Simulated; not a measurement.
# Geometry relaxation of Sn2CO2 (part 1 of 2)

- system: Sn2CO2 (slab, 5 atoms in the cell)
- method: DFT PBE+D3(BJ), scalar-relativistic, plane waves, PAW, PAW set soft_1, spin-polarised

The input holds or restrains some coordinates. Forces given for the steps count only the free coordinates. Figures and captions count atoms from 1; the log counts them from 0 in places.

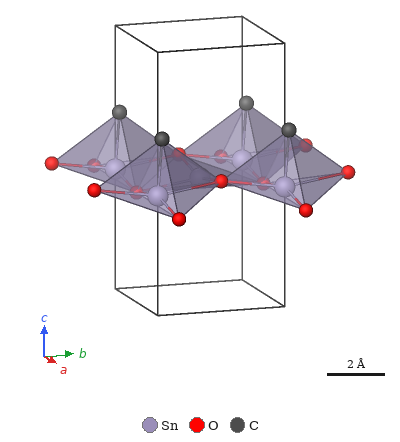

The input geometry (polyhedral view of the cell of the calculation, with the vacuum cut short, seen slightly off an axis; polyhedra are completed across the faces of the cell). An atom can appear more than once, as a periodic image.

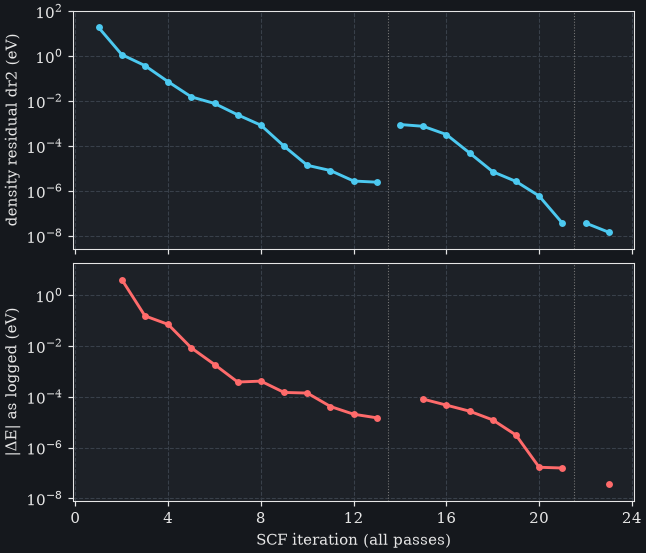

Convergence of the self-consistent field: density residual dr2 and size of the energy change against the SCF iteration. The dotted lines part the SCF passes of the relaxation: geometry steps, rejected trials and re-solves on a re-selected basis. The passes take 13, 8 and 2 iterations.

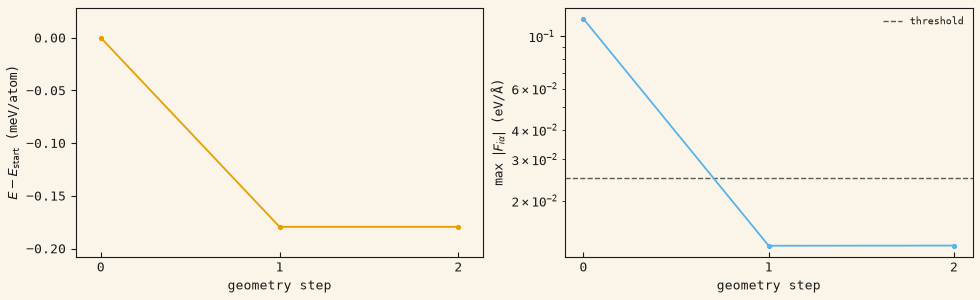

Progress of the restrained relaxation, step by step (the first geometry is step 0 here and step 1 in the log). The energy falls by 0.2 meV per atom in 2 geometry steps. Largest force component: 0.12 eV/Å at the start, 0.013 eV/Å at the end. C5 moves most: 0.014 Å. Sn and O stay in place. The cell stays as it was. Among the contacts that change: Sn1–C5 2.196 → 2.209 Å. (Atoms are counted from 1 in the order of the input.)

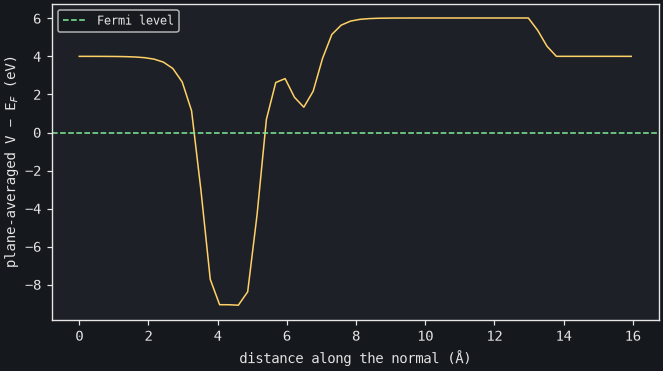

Plane average of the electrostatic potential energy of an electron across the cell, from the Fermi level. The vacuum level lies 6.02 eV above the Fermi level on the upper side and 4.01 eV on the lower.

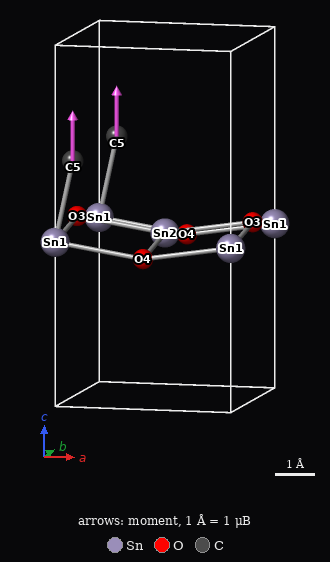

Magnetic moments of the sites as pink arrows (ball-and-stick view of the cell of the calculation, with the vacuum cut short, seen slightly off an axis; atoms are numbered from 1 in the order of the input); small moments hardly show. The run is collinear, so the axis drawn is arbitrary. Site moments: C5 (1.33 μB); O3 (−0.07 μB). They are counted near the atoms and needn't add up to the moment of the cell.

The input and output of the run follow.

### The input
```yaml
crystal:
  lattice:
    - [4.7229721006, 0.0, 0.0]
    - [0.0, 4.7229721006, 0.0]
    - [0.0, 0.0, 16.2274999981]
  atoms:
    - { symbol: Sn, position: [0.0, 0.0, 0.2689107995] }
    - { symbol: Sn, position: [0.5, 0.5, 0.2689107995] }
    - { symbol: O, position: [0.0, 0.5, 0.2913264519] }
    - { symbol: O, position: [0.5, 0.0, 0.2464951472] }
    - { symbol: C, position: [0.1, 1.0, 0.4010762781], spin: 2.0 }
basis:
  ecutwfc: 420
kpoints:
  mp_grid: { grid: [6, 6, 1] }
hamiltonian:
  xc: pbe
  pseudopotentials: { kind: paw, paw: { folder: soft_1 } }
  dispersion: d3bj
scf:
  occupations: { method: gaussian, width: 0.05 }
output:
  forces: true
  eigenvalues: true
  populations: true
magnetization:
  spin_polarized: true
relax:
  adjacent_minimum: "off"
  f_tol: 0.025
  max_steps: 16
  constraints: [{ sites: [0, 1, 2, 3] }, { sites: [4], fix: xy }]
efield:
  axis: 3
  dipole_correction: true
  ramp_width: 0.04
```

Command:
```bash
dft run input.yaml --threads 1 --pin off --max-ram 3072MiB --backend cpu --events-out ev --progress --plain --runs-dir out
```

### Output
```
Engine: dft, aarch64-unknown-linux-gnu
Pseudopotentials: kind: paw
Pseudopotential: Sn, paw, valence charge 14, recommended cutoff 420 eV (normal), [file]
Pseudopotential: O, paw, valence charge 6, recommended cutoff 420 eV (normal), [file]
Pseudopotential: C, paw, valence charge 4, recommended cutoff 420 eV (normal), [file]
Functional definition: PBE
  parameter kappa = 0.804
  parameter beta = 0.06672455060314922
  exchange = pbe_x(kappa = kappa, mu = beta*pi^2/3)
  correlation = pbe_c(beta = beta)
Crystal: 5 atoms, lattice volume = 361.978 Å³
Basis set: ecut = 420 eV, 7079 PW (Γ), exchange–correlation on 64×64×240 points (8 copies of the dense FFT grid, shifted against one another)
Bands: 28, of which v1, the nominal top of the filled ones, is band 22 counted from 1 (21 counted from 0)
Symmetry: 2 space group operations
k-points: 16 of 36 (time reversal used)
Non-local potential: Sn, projectors of the file, l = 0: 2, l = 1: 2, l = 2: 2, l = 3: 1
Non-local potential: O, projectors of the file, l = 0: 2, l = 1: 2, l = 2: 1
Non-local potential: C, projectors of the file, l = 0: 2, l = 1: 2, l = 2: 1
PAW form: soft (Blöchl's): semilocal exchange-correlation on the pseudo side does not see the compensation charge
PAW one-centre angular grid: Sn, 590 points (default); XC on 64 Gauss nodes
PAW one-centre angular grid: O, 110 points (default); XC on 64 Gauss nodes
PAW one-centre angular grid: C, 110 points (default); XC on 64 Gauss nodes
Initial density: superposition of atomic densities (neutral atoms: chi_scale 0, normalization atom)
Starting moments: Σ|m| = 2 μB on 1 of 5 sites
Initial wavefunctions: pseudopotential atomic-orbital guess
Functional: x = pbe(κ = 0.804, μ = 0.2195149727645171), c = pbe(β = 0.06672455060314922)
SCF iter   1: F=—  HF=-13430.475548 eV  |F-HF|=—  |Δ(HF+E_count)|=         —  Δρ=3.17e-2 (↑3.15e-2 ↓3.17e-2)  dr2=1.92e1  dr2_m=8.92e-2  M=2.056 μB ∫|m|=2.431 μB  β_m=1.00  ethr=3.10e-3  p=-0.000 e·Å  D=-7.69e-7 V/Å  ΔV_dip=0.00 eV  dr2_dipole=4.55e-1  V_vac-E_F(+/−)=6.89/6.89 eV  ⟨swp⟩=7.0  Hψ=4181  notcnv=0
efield: sawtooth ramp at fractional position 0.8038 (placed from the atoms, in the widest stretch of the axis that holds none; the zero of the levels goes with the place), width 0.0400; the density the first Hamiltonian is built on has a dipole p = -0.000 e·Å; the dipole correction subtracts the counter field D = -7.69e-7 V/Å, which shifts the + side's vacuum level by +0.00 eV against the − side's; the planar-averaged density in the ramp window peaks in size at 1.4e-6 e/Å³
preconditioner: auto → Resta (q_TF=auto, 1.920 Å⁻¹)  ε∞=1.6  [insulator: Δε(μ)=0.070 eV  Ē_g=16.061 eV  σ=0.050 eV  W_gap=0.52  n_scr=40 (ndim 8)  ℏωp=12.9 eV  f_vac=0.663  D(μ)=1.94/eV (n_scr^D=4)  ε∞_Penn≈1.6  vacuum switching on, ρ_ref=1.9e-2 e/Å³]
spin=Collinear: Resta preconditioning applied to the charge; magnetization (m = ρ↑ − ρ↓) channel mixes plain (no charge-response kernel on spin).
SCF iter   2: F=—  HF=-13426.243617 eV  |F-HF|=—  |Δ(HF+E_count)|=    4.23e0  Δρ=1.00e-2 (↑1.00e-2 ↓8.90e-3)  dr2=1.19e0  dr2_m=3.36e-2  M=2.112 μB ∫|m|=2.321 μB  β_m=0.30  ethr=3.10e-3  p=-0.280 e·Å  D=-1.40e-1 V/Å  ΔV_dip=2.27 eV  dr2_dipole=9.58e-2  V_vac-E_F(+/−)=6.56/4.28 eV  ⟨swp⟩=3.8  Hψ=2223  notcnv=0  defer=47  κ⁻¹=1.0e0(r=1)
preconditioner: auto → LDOS  [metal: Δε(μ)=0.045 eV  Ē_g=15.977 eV  σ=0.050 eV  W_gap=0.45  n_scr=40 (ndim 8)  ℏωp=12.9 eV  f_vac=0.671  D(μ)=2.48/eV (n_scr^D=4)]
spin=Collinear: LDOS preconditioning applied to the charge; magnetization (m = ρ↑ − ρ↓) channel mixes plain (no charge-response kernel on spin).
SCF iter   3: F=—  HF=-13426.087189 eV  |F-HF|=—  |Δ(HF+E_count)|=   1.56e-1  Δρ=5.76e-3 (↑5.76e-3 ↓5.06e-3)  dr2=3.84e-1  dr2_m=1.20e-2  M=2.118 μB ∫|m|=2.344 μB  β_m=1.00  ethr=2.71e-3  p=-0.241 e·Å  D=-1.21e-1 V/Å  ΔV_dip=1.96 eV  dr2_dipole=5.11e-3  V_vac-E_F(+/−)=6.42/4.46 eV  ⟨swp⟩=2.2  Hψ=1301  notcnv=0  defer=46  κ⁻¹=1.3e-2(r=2)
SCF iter   4: F=—  HF=-13426.015226 eV  |F-HF|=—  |Δ(HF+E_count)|=   7.20e-2  Δρ=2.70e-3 (↑2.70e-3 ↓2.12e-3)  dr2=7.38e-2  dr2_m=1.74e-3  M=2.112 μB ∫|m|=2.354 μB  β_m=0.30  ethr=8.72e-4  p=-0.247 e·Å  D=-1.24e-1 V/Å  ΔV_dip=2.01 eV  dr2_dipole=2.40e-3  V_vac-E_F(+/−)=6.17/4.16 eV  ⟨swp⟩=2.9  Hψ=1245  notcnv=0  defer=46  κ⁻¹=1.5e-3(r=3)
SCF iter   5: F=—  HF=-13426.006690 eV  |F-HF|=—  |Δ(HF+E_count)|=   8.54e-3  Δρ=1.07e-3 (↑1.07e-3 ↓9.49e-4)  dr2=1.56e-2  dr2_m=5.69e-4  M=2.112 μB ∫|m|=2.361 μB  β_m=0.30  ethr=1.68e-4  p=-0.247 e·Å  D=-1.24e-1 V/Å  ΔV_dip=2.00 eV  dr2_dipole=1.82e-4  V_vac-E_F(+/−)=6.06/4.06 eV  ⟨swp⟩=2.6  Hψ=1373  notcnv=0  defer=46  κ⁻¹=2.0e-4(r=4)
SCF iter   6: F=—  HF=-13426.008577 eV  |F-HF|=—  |Δ(HF+E_count)|=   1.89e-3  Δρ=7.55e-4 (↑7.55e-4 ↓4.01e-4)  dr2=7.97e-3  dr2_m=4.46e-4  M=2.112 μB ∫|m|=2.365 μB  β_m=0.30  ethr=3.55e-5  p=-0.253 e·Å  D=-1.27e-1 V/Å  ΔV_dip=2.06 eV  dr2_dipole=1.39e-3  V_vac-E_F(+/−)=6.02/3.97 eV  ⟨swp⟩=2.0  Hψ=1165  notcnv=0  defer=46  κ⁻¹=5.4e-5(r=5)
SCF iter   7: F=—  HF=-13426.008963 eV  |F-HF|=—  |Δ(HF+E_count)|=   3.86e-4  Δρ=4.45e-4 (↑4.45e-4 ↓2.86e-4)  dr2=2.48e-3  dr2_m=2.14e-4  M=2.112 μB ∫|m|=2.372 μB  β_m=1.00  ethr=1.81e-5  p=-0.250 e·Å  D=-1.25e-1 V/Å  ΔV_dip=2.03 eV  dr2_dipole=3.75e-4  V_vac-E_F(+/−)=6.01/3.98 eV  ⟨swp⟩=1.3  Hψ=960  notcnv=0  defer=46  κ⁻¹=2.1e-6(r=6)
SCF iter   8: F=—  HF=-13426.009382 eV  |F-HF|=—  |Δ(HF+E_count)|=   4.19e-4  Δρ=2.24e-4 (↑2.24e-4 ↓1.81e-4)  dr2=8.59e-4  dr2_m=2.15e-5  M=2.113 μB ∫|m|=2.379 μB  β_m=1.00  ethr=5.64e-6  p=-0.249 e·Å  D=-1.25e-1 V/Å  ΔV_dip=2.02 eV  dr2_dipole=1.13e-4  V_vac-E_F(+/−)=6.00/3.98 eV  ⟨swp⟩=1.8  Hψ=919  notcnv=0  defer=46  κ⁻¹=3.9e-7(r=7)
SCF iter   9: F=—  HF=-13426.009533 eV  |F-HF|=—  |Δ(HF+E_count)|=   1.50e-4  Δρ=1.33e-4 (↑7.34e-5 ↓1.33e-4)  dr2=1.00e-4  dr2_m=1.10e-5  M=2.114 μB ∫|m|=2.383 μB  β_m=1.00  ethr=1.95e-6  p=-0.247 e·Å  D=-1.24e-1 V/Å  ΔV_dip=2.01 eV  dr2_dipole=1.17e-8  V_vac-E_F(+/−)=6.01/4.00 eV  ⟨swp⟩=2.1  Hψ=1067  notcnv=0  defer=46  κ⁻¹=2.8e-7(r=8)
SCF iter  10: F=—  HF=-13426.009675 eV  |F-HF|=—  |Δ(HF+E_count)|=   1.42e-4  Δρ=6.71e-5 (↑6.71e-5 ↓3.49e-5)  dr2=1.41e-5  dr2_m=5.96e-6  M=2.115 μB ∫|m|=2.386 μB  β_m=1.00  ethr=2.28e-7  p=-0.248 e·Å  D=-1.24e-1 V/Å  ΔV_dip=2.01 eV  dr2_dipole=2.24e-7  V_vac-E_F(+/−)=6.02/4.01 eV  ⟨swp⟩=2.0  Hψ=1218  notcnv=0  defer=46  κ⁻¹=1.6e-6(r=8)
SCF iter  11: F=—  HF=-13426.009717 eV  |F-HF|=—  |Δ(HF+E_count)|=   4.19e-5  Δρ=3.88e-5 (↑3.88e-5 ↓1.26e-5)  dr2=8.23e-6  dr2_m=1.50e-6  M=2.115 μB ∫|m|=2.387 μB  β_m=1.00  ethr=3.20e-8  p=-0.248 e·Å  D=-1.24e-1 V/Å  ΔV_dip=2.01 eV  dr2_dipole=1.39e-6  V_vac-E_F(+/−)=6.02/4.01 eV  ⟨swp⟩=13.8  Hψ=4556  notcnv=0  κ⁻¹=3.4e-6(r=8)
SCF iter  12: F=—  HF=-13426.009738 eV  |F-HF|=—  |Δ(HF+E_count)|=   2.08e-5  Δρ=2.03e-5 (↑2.03e-5 ↓1.30e-5)  dr2=2.81e-6  dr2_m=3.99e-7  M=2.114 μB ∫|m|=2.388 μB  β_m=1.20  ethr=1.87e-8  p=-0.249 e·Å  D=-1.24e-1 V/Å  ΔV_dip=2.02 eV  dr2_dipole=2.18e-7  V_vac-E_F(+/−)=6.02/4.01 eV  ⟨swp⟩=7.6  Hψ=3398  notcnv=0
Mixer restart at iter 12: flushing history
spin-set hold released at iteration 12 (site moments contracting): the magnetisation degrees of freedom join the quasi-Newton model from the next iteration; the mixer history was flushed
SCF iter  13: F=-13426.009769 eV  HF=-13426.009753 eV  |F-HF|=1.60e-5  |Δ(HF+E_count)|=   1.50e-5  Δρ=1.29e-5 (↑1.29e-5 ↓1.22e-5)  dr2=2.50e-6  dr2_m=9.95e-8  M=2.114 μB ∫|m|=2.388 μB  ethr=6.38e-9  p=-0.249 e·Å  D=-1.24e-1 V/Å  ΔV_dip=2.02 eV  dr2_dipole=2.17e-7  V_vac-E_F(+/−)=6.02/4.01 eV  ⟨swp⟩=6.3  Hψ=2805  notcnv=0
SCF 1 converged in 13 iterations: F = -13426.009769 eV  dr2 = 2.50e-6
  greatest PAW one-centre occupation: 0.994 electrons in one spin orbital (limit 2), on the Sn atom at site 0 (counted from 0), in its partial waves of l = 2
relax step   1: F+E_penalty+E_count = -13426.00976879 eV  Δ(F+E_penalty+E_count) = +0.000e0 eV  max|allowed force component| = 1.189e-1 eV/Å  Δτ_max = 0.0000 Å  (13 SCF iters, dr2 threshold 1.56e-5 eV, accepted)
Initial density: handed on by an earlier stage of this run
Starting moments: Σ|m| = 2 μB on 1 of 5 sites; this step starts from the density that it was given
Initial wavefunctions: those handed on with the density
iter 1 solved again at ethr=2.09e-6 eV; its pass at ethr=3.10e-3 eV (dr2=9.18e-4 eV) is discarded
```

Run time: the PBE+D3(BJ) relaxation behind this (5 atoms in its input) took 2.8 min of wall time on one thread of Arm Neoverse N1, with a peak memory of 0.63 GiB. The host was shared, and the program was a development build.
